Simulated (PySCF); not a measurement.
Core-level calculation of C$_{4}$H$_{5}$ClSi

The run: core-level calculation of C$_{4}$H$_{5}$ClSi, SMILES ClC1=C[SiH2]C=C1. Method and program: delta-SCF UKS SCAN, pcX-1 on the ionised atom, pcseg-1 elsewhere, spin-free X2C (PySCF 2.14.0).

Figures and captions count atoms from 1; the log counts them from 0 in places.

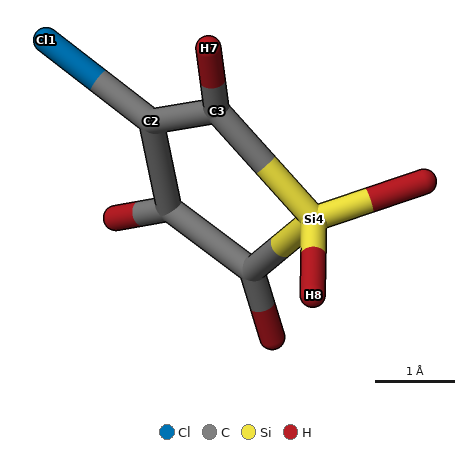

Fig. 1: The structure (stick view, seen at a tilt; atoms are numbered from 1 in the order of the input). Bond lengths as drawn: C–C 1.35 to 1.48 Å, C–Cl 1.73 Å, C–H 1.09 Å, C–Si 1.87 to 1.88 Å and H–Si 1.49 Å.

Input
```
{"job": {"kind": "xps", "basis": "pcX-1"}, "charge": 0, "multiplicity": 1}
Cl     1.286349    -0.009918    -0.109304
C     -0.432927    -0.138426    -0.255674
C     -1.111485    -1.302139    -0.265409
Si    -2.912565    -0.834225    -0.451475
C     -2.530102     1.002636    -0.498047
C     -1.194869     1.128483    -0.379275
H     -0.617118    -2.270161    -0.183344
H     -3.766326    -1.236292     0.707231
H     -3.541273    -1.350663    -1.704904
H     -3.189817     1.867392    -0.591326
H     -0.649491     2.077241    -0.366657
```

The first line tells a small driver script what to run in PySCF; the rest is the geometry in Å.

Run as:
```bash
OMP_NUM_THREADS=1 python <driver script> task.json out
```

What the program printed
```
ground state, core basis on atom 0 (Cl), 139 functions
  cycle   1  E = -906.97889486  |g| = 4.65e-01
  cycle   2  E = -906.90136618  |g| = 6.79e-01
  cycle   3  E = -907.02549747  |g| = 1.80e-01
  cycle   4  E = -907.03445639  |g| = 4.80e-02
  cycle   5  E = -907.03509897  |g| = 2.00e-02
  cycle   6  E = -907.03519474  |g| = 4.40e-03
  cycle   7  E = -907.03519954  |g| = 3.20e-03
  cycle   8  E = -907.03520306  |g| = 1.04e-03
  cycle   9  E = -907.03520261  |g| = 4.63e-04
  E(ground) = -907.06358704 Eh
hole in Cl 1s of atom 0
  cycle   1  E = -801.82377419  |g| = 5.47e+00
[... 134 cycles left out ...]
  cycle   8  E = -896.16379576  |g| = 1.25e-02
  cycle   9  E = -896.16398246  |g| = 7.79e-03
  cycle  10  E = -896.16419849  |g| = 7.33e-03
  cycle  11  E = -896.16442891  |g| = 6.81e-03
  cycle  12  E = -896.16481263  |g| = 4.89e-03
  cycle  13  E = -896.16486792  |g| = 2.67e-03
  cycle  14  E = -896.16487943  |g| = 1.79e-03
  cycle  15  E = -896.16488992  |g| = 1.02e-03
  cycle  16  E = -896.16489146  |g| = 5.38e-04
  cycle  17  E = -896.16489115  |g| = 3.98e-04
  E(ion) = -896.20482199 Eh   <S^2> = 0.9210   hole on atom = 1.000   binding energy = 291.014 eV
```

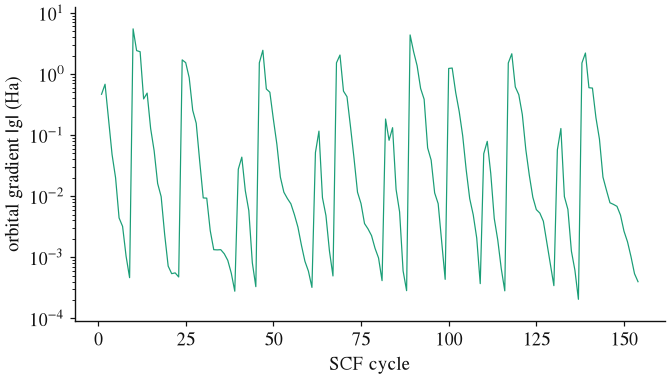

Fig. 2: Convergence of the self-consistent field: orbital gradient |g| against the SCF cycle. All cycles printed in the log are drawn one after another.

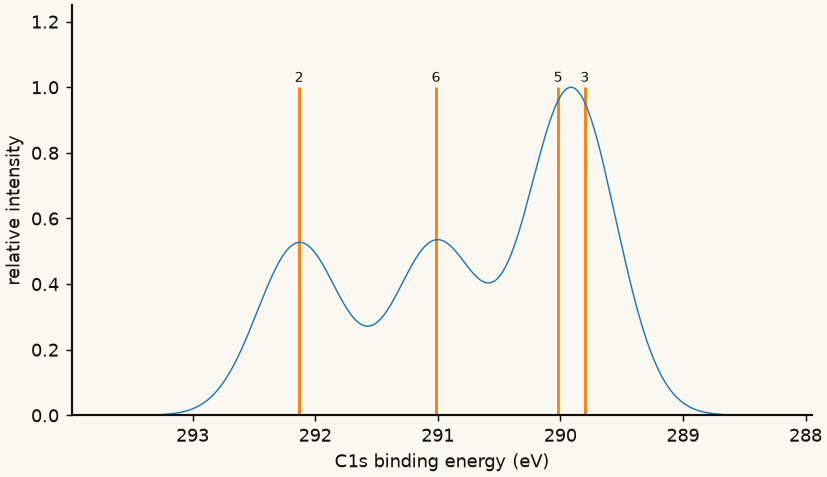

Fig. 3: C1s binding energies by ΔSCF of the atoms computed, labelled by atom number, with a Gaussian envelope of 0.8 eV full width. They run from 289.80 eV (atom 3) to 292.13 eV (atom 2).

Key numbers

```json
{"quantity": "outcome", "value": "converged"}
{"quantity": "hardware", "value": "1 CPU thread, shared host"}
{"quantity": "wall time", "value": "49 s"}
{"quantity": "peak memory", "value": "0.54 GiB"}
```

The core-hole state is spin-contaminated.

Hardware used: one thread of Arm Neoverse V1. The machine was shared with other jobs.
